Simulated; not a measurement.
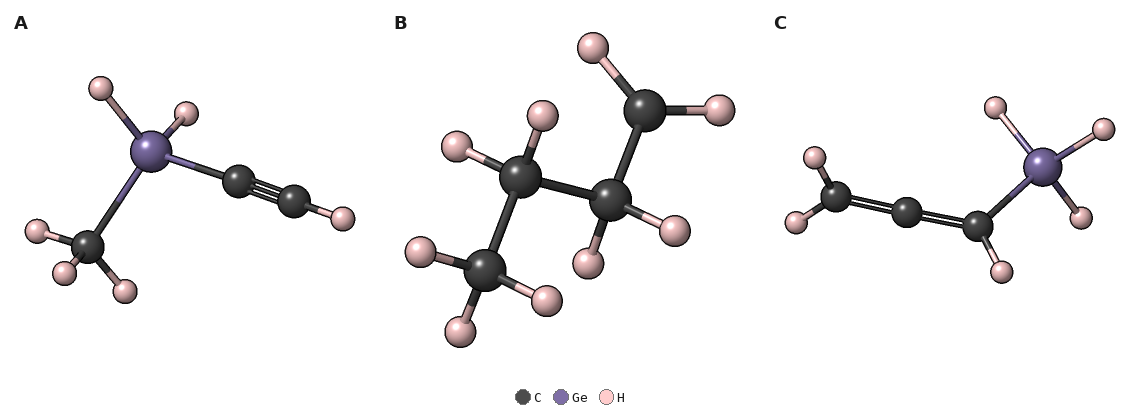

The picture comes from a calculation with the program.

Which panel belongs to which SMILES?
(1) [CH2]CCC
(2) C#[C][GeH2][CH3]
(3) C=C=[CH][GeH3]

A is (2), B is (1), C is (3).

Cost: 3 timed runs behind this (inputs of 10 to 13 atoms) took 14 to 20 s of wall time each, on 4 threads of Arm Neoverse V1 or Arm Neoverse V2. The hosts were shared, so the times are rough. The program was a development build.
